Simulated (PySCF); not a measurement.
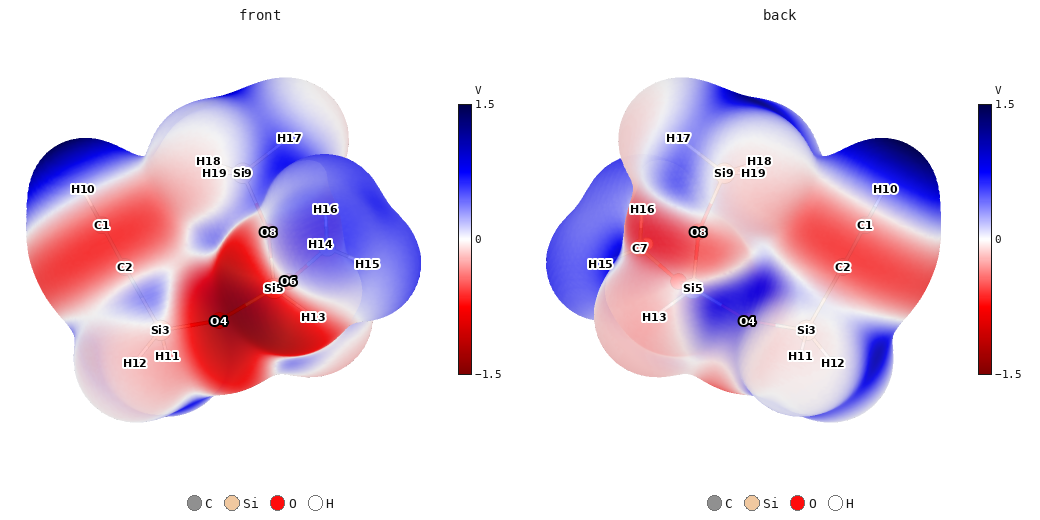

*C₃H₁₀O₃Si₃. The molecular electrostatic potential painted on the density surface at 0.001 e/bohr³, seen from the front and from behind; the colour scale runs from red (negative) to blue (positive).*

Geometry: GFN2-xTB.

Theory: PySCF 2.14.0, PBE0/pcSseg-1, SCF density, gas phase, non-relativistic.

```xyz
19

C     2.7518   -1.8649    1.0099
C     2.6492   -1.1332    0.0608
Si    2.4495   -0.0008   -1.3942
O     1.0032    0.7338   -1.3733
Si   -0.5886    0.6373   -1.1951
O    -0.9552    1.9851   -0.3864
C    -2.1732    2.2594    0.2381
O    -1.0382   -0.6830   -0.3780
Si   -1.0228   -1.6198    0.9405
H     2.8465   -2.5057    1.8398
H     2.5225   -0.7985   -2.6212
H     3.3957    1.1104   -1.3108
H    -1.2319    0.4999   -2.4883
H    -2.0224    3.1007    0.9153
H    -2.9310    2.5232   -0.5036
H    -2.5245    1.3928    0.8042
H    -2.4421   -1.7812    1.2723
H    -0.3068   -0.9719    2.0392
H    -0.3916   -2.8742    0.5385
```

**Which sites attract a positive test charge, and which a negative one?**

A positive charge is drawn to the negative regions and a negative charge to the positive ones. The most negative region (about −1.4 V) lies over O6, the most positive (about +1.4 V) over H10. O6 is a likely acceptor of a hydrogen bond.

The PBE0/pcSseg-1 NMR shielding run behind this (19 atoms in its input) took 61 s of wall time on one thread of Arm Neoverse V1, with a peak memory of 1 GiB. The host was shared with other jobs.
